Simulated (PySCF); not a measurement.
# ZnH₄O₄ (-2): NMR shifts and electronic excitations in gas and solvents, part 2 of 2

PySCF 2.14.0. Atoms count from 0. The steps go on from the part before.

### Step 8. Excited states and response: B3LYP/def2-SVPD

Job settings and geometry (Å):

```
{"job": {"kind": "uv", "xc": "B3LYP", "basis": "def2-SVPD", "dynamic": true, "nstates": 6, "ntriplets": 0}, "charge": -2, "multiplicity": 1}
O     -0.335995    -0.625514     1.860408
Zn     0.008088    -0.009166    -0.016658
O      1.655499    -0.476123    -1.055253
O     -1.458443    -0.897726    -1.052622
O      0.158248     1.977941     0.225052
H     -0.350657     0.305572     2.124963
H      1.093032    -0.916822    -1.708044
H     -1.747933    -1.317175    -0.230140
H      1.035990     1.941634    -0.180950
```

Method: TDDFT B3LYP/def2-SVPD, vertical, gas phase, core orbitals frozen in the response.

What it wrote:

```text
coarse grid: 38048 points
cycle   1  E = -2081.7000314469  dE =  1.334e-02  |g| = 1.752e+00  |ddm| = 3.300e+00
cycle   2  E = -2077.0036858487  dE =  4.696e+00  |g| = 4.583e+00  |ddm| = 5.587e+01
cycle   3  E = -2082.2859783367  dE = -5.282e+00  |g| = 3.838e-01  |ddm| = 5.565e+01
cycle   4  E = -2082.3035681832  dE = -1.759e-02  |g| = 3.673e-01  |ddm| = 7.085e-01
cycle   5  E = -2082.3188984525  dE = -1.533e-02  |g| = 3.363e-02  |ddm| = 2.558e-01
cycle   6  E = -2082.3191561385  dE = -2.577e-04  |g| = 1.194e-02  |ddm| = 4.812e-02
cycle   7  E = -2082.3191678055  dE = -1.167e-05  |g| = 9.124e-03  |ddm| = 1.591e-02
cycle   8  E = -2082.3191838805  dE = -1.607e-05  |g| = 1.289e-03  |ddm| = 7.512e-03
cycle   9  E = -2082.3191842094  dE = -3.289e-07  |g| = 3.074e-04  |ddm| = 2.042e-03
final grid: 79360 points
cycle  10  E = -2082.3192167898  dE =  2.606e-08  |g| = 6.954e-04  |ddm| = 2.195e-03
cycle  11  E = -2082.3192164730  dE =  3.167e-07  |g| = 1.460e-03  |ddm| = 1.678e-03
cycle  12  E = -2082.3192168825  dE = -4.095e-07  |g| = 5.344e-05  |ddm| = 1.114e-03
cycle  13  E = -2082.3192168830  dE = -5.030e-10  |g| = 1.550e-05  |ddm| = 5.222e-05
converged SCF energy = -2082.3192168830

Static polarisability (au): isotropic 76.027, principal 73.472 77.232 77.377

Singlet excitations
state   eV       nm        f      main configurations
  1   3.8437    322.6   0.09736   H->L 0.99
  2   4.0867    303.4   0.07776   H-1->L 0.96
  3   4.1006    302.4   0.08179   H-2->L 0.97
  4   4.1315    300.1   0.00376   H-3->L 0.94
  5   4.6541    266.4   0.04201   H->L+1 0.62, H-5->L 0.17, H-4->L 0.14
  6   4.6586    266.1   0.04049   H->L+2 0.60, H-4->L 0.19, H-5->L 0.14
```

It took 48 s on 1 thread of AMD EPYC, shared host; peak memory 0.83 GiB.

The orbitals next to the gap, with their largest atomic shares:

```
orbital    eV                       atoms
 HOMO−3  2.22   O2 32 %, O3 23 %, O4 21 %
 HOMO−2  2.29    O3 39 %, O4 36 %, O0 6 %
 HOMO−1  2.31    O0 47 %, O2 28 %, O4 8 %
   HOMO  2.58   O0 22 %, O3 20 %, O4 20 %
   LUMO  7.22    Zn1 57 %, O2 8 %, O4 8 %
 LUMO+1  8.12  Zn1 48 %, O3 18 %, O4 18 %
 LUMO+2  8.13  Zn1 48 %, O2 18 %, O0 17 %
```

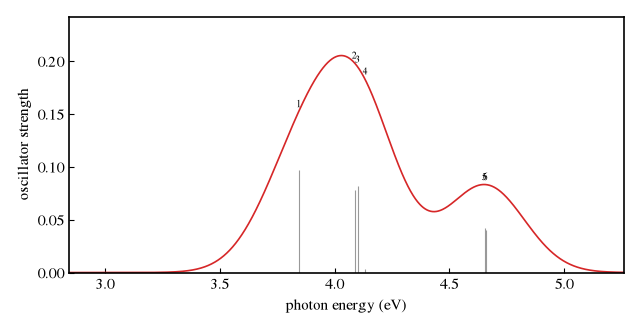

Absorption spectrum from the 6 singlet states computed; above the last one it falls off for lack of states. Lines are broadened to a width of 0.40 eV (Gaussian).

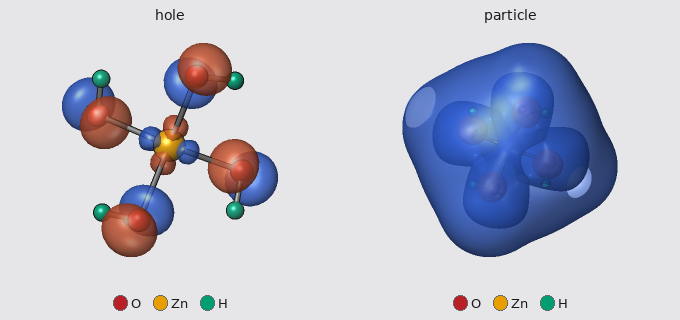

Leading natural transition orbitals of singlet state 1: the electron leaves the hole (left) for the particle orbital (right).

Further results of this job:

| property | computed |
| --- | --- |
| polarisability (Å³) | 11.27 |
| HOMO–LUMO gap (eV) | 4.63 |
| −ε(HOMO) (eV) | -2.58 |
| C6 with itself (au) | 1709 |

Orbitals, density, ELF and potential are computed afterwards from the orbital file.

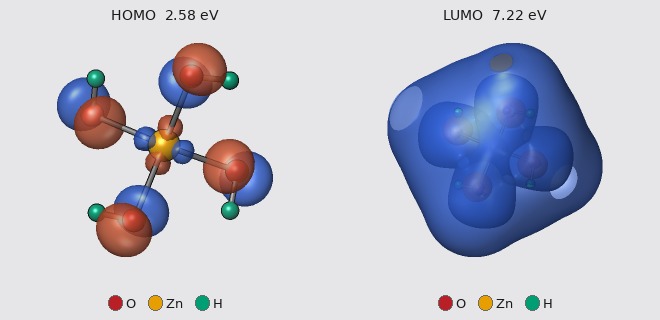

Frontier orbitals at B3LYP/def2-SVPD; each surface holds 70 % of the orbital's density, blue and red mark the sign. The LUMO is diffuse and is cut off by the edge of the grid.

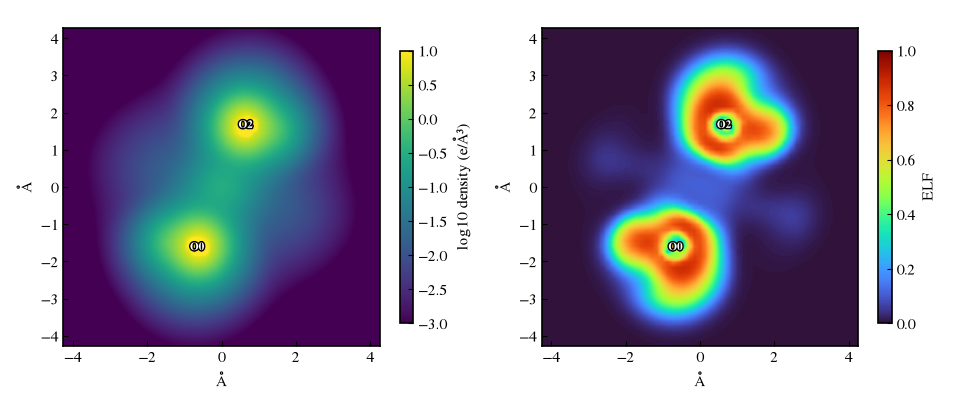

Density (left) and ELF (right) in a plane through or near 2 of the atoms.

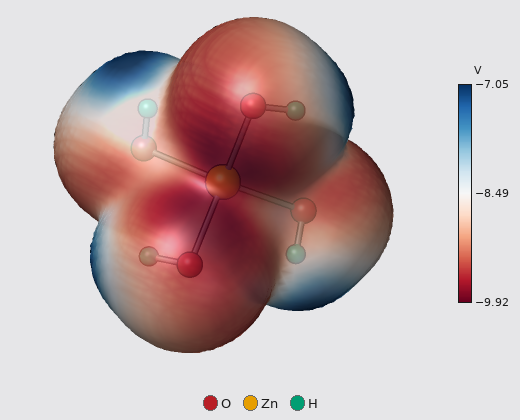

Electrostatic potential on the surface of density 0.002 e/bohr³; red is low, blue high. It runs from -9.92 V near O0 to -7.05 V near H6.

### Step 9. TDDFT and polarisability: B3LYP/def2-SVPD in benzene

Settings changed since step 8:

```diff
@@ -1,2 +1,2 @@
-{"job": {"kind": "uv", "xc": "B3LYP", "basis": "def2-SVPD", "dynamic": true, "nstates": 6, "ntriplets": 0}, "charge": -2, "multiplicity": 1}
+{"job": {"kind": "uv", "xc": "B3LYP", "basis": "def2-SVPD", "solvent": "benzene", "nstates": 6, "ntriplets": 0}, "charge": -2, "multiplicity": 1}
 O     -0.335995    -0.625514     1.860408
```

With the program's defaults for keys left out, this is: TDDFT B3LYP/def2-SVPD, vertical, IEF-PCM benzene (non-equilibrium linear response), core orbitals frozen in the response.

What it wrote:

```text
coarse grid: 38048 points
cycle   1  E = -2081.8977603202  dE = -1.831e-01  |g| = 1.750e+00  |ddm| = 3.301e+00
cycle   2  E = -2079.0807312013  dE =  2.817e+00  |g| = 3.933e+00  |ddm| = 6.563e+00
cycle   3  E = -2082.4920788596  dE = -3.411e+00  |g| = 2.290e-01  |ddm| = 5.855e+00
cycle   4  E = -2082.4970381264  dE = -4.959e-03  |g| = 2.320e-01  |ddm| = 3.802e-01
cycle   5  E = -2082.5031782697  dE = -6.140e-03  |g| = 1.486e-02  |ddm| = 1.570e-01
cycle   6  E = -2082.5032220489  dE = -4.378e-05  |g| = 4.288e-03  |ddm| = 1.774e-02
cycle   7  E = -2082.5032234780  dE = -1.429e-06  |g| = 3.295e-03  |ddm| = 4.772e-03
cycle   8  E = -2082.5032255655  dE = -2.087e-06  |g| = 3.736e-04  |ddm| = 2.410e-03
final grid: 79360 points
cycle   9  E = -2082.5032580266  dE =  3.060e-08  |g| = 7.411e-04  |ddm| = 1.936e-03
cycle  10  E = -2082.5032577177  dE =  3.089e-07  |g| = 1.474e-03  |ddm| = 1.578e-03
cycle  11  E = -2082.5032581312  dE = -4.135e-07  |g| = 4.661e-05  |ddm| = 1.053e-03
cycle  12  E = -2082.5032581315  dE = -3.206e-10  |g| = 2.505e-05  |ddm| = 5.062e-05
converged SCF energy = -2082.5032581315

Static polarisability (au): isotropic 77.864, principal 74.747 79.358 79.488

Singlet excitations
state   eV       nm        f      main configurations
  1   4.4634    277.8   0.12381   H->L 0.98
  2   4.7211    262.6   0.10964   H-1->L 0.97
  3   4.7302    262.1   0.11087   H-2->L 0.97
  4   4.7779    259.5   0.00158   H-3->L 0.95
  5   5.3592    231.3   0.05640   H-4->L 0.48, H->L+1 0.26, H-5->L 0.13
  6   5.3626    231.2   0.05619   H-5->L 0.47, H->L+2 0.25, H-4->L 0.14
```

Wall time 30 s (1 thread of AMD EPYC, shared host); peak memory 0.86 GiB.

This run: HOMO -2.26 eV, LUMO 3.07 eV; lowest singlet 4.46 eV.

### Step 10. Ultraviolet spectrum: B3LYP/def2-SVPD in chloroform

Settings changed since step 9:

```diff
@@ -1,2 +1,2 @@
-{"job": {"kind": "uv", "xc": "B3LYP", "basis": "def2-SVPD", "solvent": "benzene", "nstates": 6, "ntriplets": 0}, "charge": -2, "multiplicity": 1}
+{"job": {"kind": "uv", "xc": "B3LYP", "basis": "def2-SVPD", "solvent": "chloroform", "nstates": 6, "ntriplets": 0}, "charge": -2, "multiplicity": 1}
 O     -0.335995    -0.625514     1.860408
```

Method: TDDFT B3LYP/def2-SVPD, vertical, IEF-PCM chloroform (non-equilibrium linear response), core orbitals frozen in the response.

What it wrote:

```text
coarse grid: 38048 points
cycle   1  E = -2081.9796363800  dE = -2.642e-01  |g| = 1.749e+00  |ddm| = 3.301e+00
cycle   2  E = -2079.4321155571  dE =  2.548e+00  |g| = 3.810e+00  |ddm| = 5.335e+00
cycle   3  E = -2082.5719243973  dE = -3.140e+00  |g| = 1.981e-01  |ddm| = 4.424e+00
cycle   4  E = -2082.5755780073  dE = -3.654e-03  |g| = 2.017e-01  |ddm| = 3.264e-01
cycle   5  E = -2082.5802169697  dE = -4.639e-03  |g| = 1.219e-02  |ddm| = 1.354e-01
cycle   6  E = -2082.5802436709  dE = -2.670e-05  |g| = 3.322e-03  |ddm| = 1.345e-02
cycle   7  E = -2082.5802445999  dE = -9.290e-07  |g| = 2.475e-03  |ddm| = 3.630e-03
final grid: 79360 points
cycle   8  E = -2082.5802731442  dE =  3.850e-06  |g| = 5.124e-03  |ddm| = 5.606e-03
cycle   9  E = -2082.5802564359  dE =  1.671e-05  |g| = 1.061e-02  |ddm| = 1.091e-02
cycle  10  E = -2082.5802782295  dE = -2.179e-05  |g| = 1.120e-04  |ddm| = 7.355e-03
cycle  11  E = -2082.5802782316  dE = -2.116e-09  |g| = 1.902e-05  |ddm| = 8.930e-05
cycle  12  E = -2082.5802782316  dE = -6.867e-11  |g| = 7.494e-06  |ddm| = 1.748e-05
converged SCF energy = -2082.5802782316

Static polarisability (au): isotropic 81.487, principal 78.785 82.770 82.906

Singlet excitations
state   eV       nm        f      main configurations
  1   4.6977    263.9   0.12503   H->L 0.98
  2   4.9604    249.9   0.11192   H-1->L 0.97
  3   4.9684    249.5   0.11245   H-2->L 0.97
  4   5.0189    247.0   0.00120   H-3->L 0.96
  5   5.6184    220.7   0.05638   H-4->L 0.68, H->L+1 0.14, H->L+2 0.09
  6   5.6221    220.5   0.05769   H-5->L 0.67, H->L+2 0.14, H->L+1 0.10
```

Run time: 32 s. Hardware: 1 thread of AMD EPYC, shared host; peak memory 0.86 GiB.

In short: HOMO -4.26 eV, LUMO 1.31 eV; lowest singlet 4.70 eV.

### Step 11. Side by side: NMR shifts

Isotropic shieldings (ppm), means over like atoms, with basis size and wall time:

```csv
run,H5,O0,Zn1,functions,time
PBE0/pcSseg-1 in benzene,34.62,364.1,1593,133,27 s
PBE0/pcSseg-1 in chloroform,34.35,365.4,1586,133,21 s
PBE0/pcSseg-1 in dimethylsulfoxide,34.06,366.9,1580,133,20 s
WP04/pcSseg-1 in chloroform,34.68,348.3,1674,133,20 s
wB97X-D/pcSseg-1 in chloroform,34.35,365.4,1586,133,27 s
```

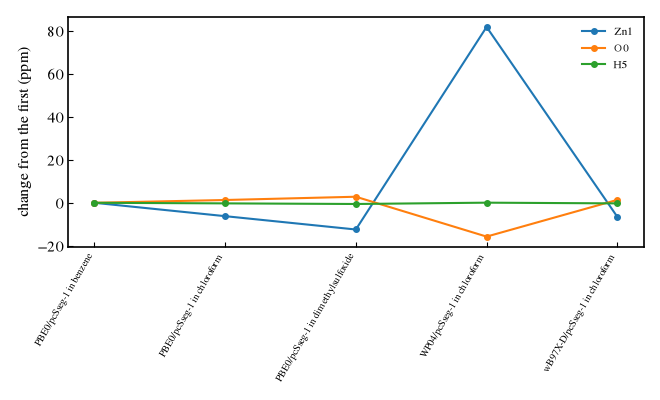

How the tabulated atoms move from run to run.

### Step 12. Run by run: electronic excitations

Excitations and ground-state properties, with basis size and wall time:

```csv
run,lowest singlet (eV),brightest (eV),f,gap (eV),α (Å³),functions,time
B3LYP/def2-SVPD,3.84,3.84,0.097,4.63,11.27,158,48 s
B3LYP/def2-SVPD in benzene,4.46,4.46,0.124,5.33,11.54,158,30 s
B3LYP/def2-SVPD in chloroform,4.70,4.70,0.125,5.57,12.08,158,32 s
```

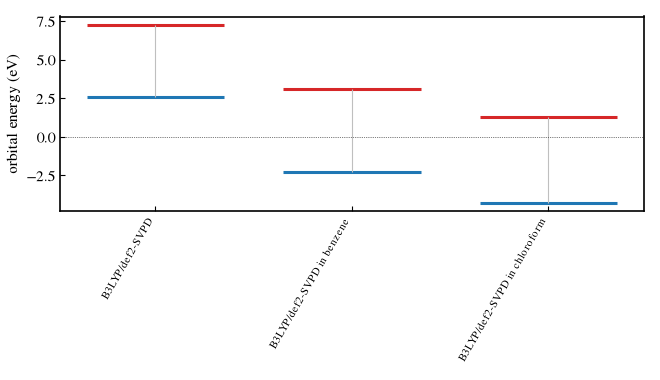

HOMO (blue) and LUMO (red) run by run.

The continuum's effect on the ground state:

```csv
solvent,ε,polarisation energy (Eh)
benzene,2.27,-0.1853
chloroform,4.71,-0.2636
```

### Step 13. Summary of results

This closing draws on all 2 parts.

| quantity | value |
| --- | --- |
| rotational constants (main isotopes) | 3.03, 3.01, 2.31 GHz |
| ¹H shifts against TMS (PBE0/pcSseg-1, benzene, means over atoms taken as alike) | -3.37 ppm |
| ¹⁷O shifts against H2O (PBE0/pcSseg-1, benzene, means over atoms taken as alike) | -25.3 ppm |
| shieldings of Zn (PBE0/pcSseg-1, benzene) | Zn1 1592.6 ppm |
| lowest singlet (B3LYP/def2-SVPD) | 3.84 eV (323 nm), f = 0.097 |
| range of the shielding of Zn1 (PBE0/pcSseg-1 runs) | 1580 to 1593 ppm |
| range of the lowest singlet | 3.84 to 4.70 eV |

**Reading.** The start of the PBE0/def2-SVP relaxation was shaken at random by about 0.01 Å, so part of the energy gained, and of the first lengths quoted, undoes that. Over 6 steps the energy fell by 0.140 eV; of the close pairs, O0–Zn1 changed most, 2.041 to 2.005 Å. The lowest singlet, at 3.84 eV, is HOMO→LUMO 0.99 and is bright; of the 6 states computed, the strongest absorption comes from states 2 to 3 together at 4.10 eV. The lowest singlet lies above −ε(HOMO); no detachment energy was computed, so the anion's states may not be bound. At one level, PBE0/pcSseg-1: In ppm, Zn1 moves most: its shielding spreads over 12 ppm, from 1580 (PBE0/pcSseg-1 in dimethylsulfoxide) to 1593 (PBE0/pcSseg-1 in benzene). The lowest singlet runs from 3.84 eV (B3LYP/def2-SVPD) to 4.70 eV (B3LYP/def2-SVPD in chloroform), while the orbital gap spans 4.63 to 5.57 eV. The lowest state need not be the same one in every run. The continuum holds electrostatics alone: no hydrogen bonds to the solvent, and the gas-phase geometry is kept. At B3LYP/def2-SVPD the HOMO lies above zero (+2.58 eV), as often for anions in the gas phase: self-interaction error lifts it, or the electron is held by the finite basis alone; counter-ions and solvent are missing.
